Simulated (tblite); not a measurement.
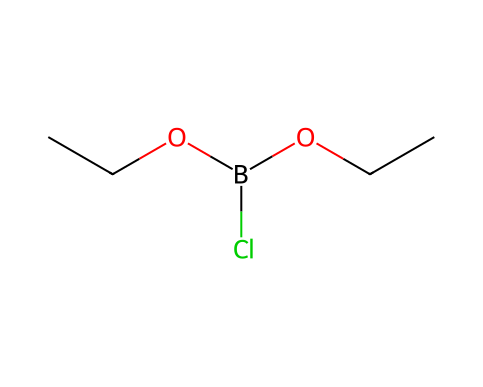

The picture comes from a calculation with tblite.

Skeletal drawing of a molecule.

> Transcribe the drawing into SMILES.

CCOB(Cl)OCC

> Give the formula, hydrogens included.

C4H10BClO2.

> An optimisation with GFN2-xTB gave a structure of which point group?

C1. Other conformers may differ.

The GFN2-xTB harmonic vibrations run behind this (18 atoms in its input) took 0.64 s of wall time on one thread of Arm Neoverse V1, with a peak memory of 0.18 GiB. The host was shared with other jobs, which can slow a run.
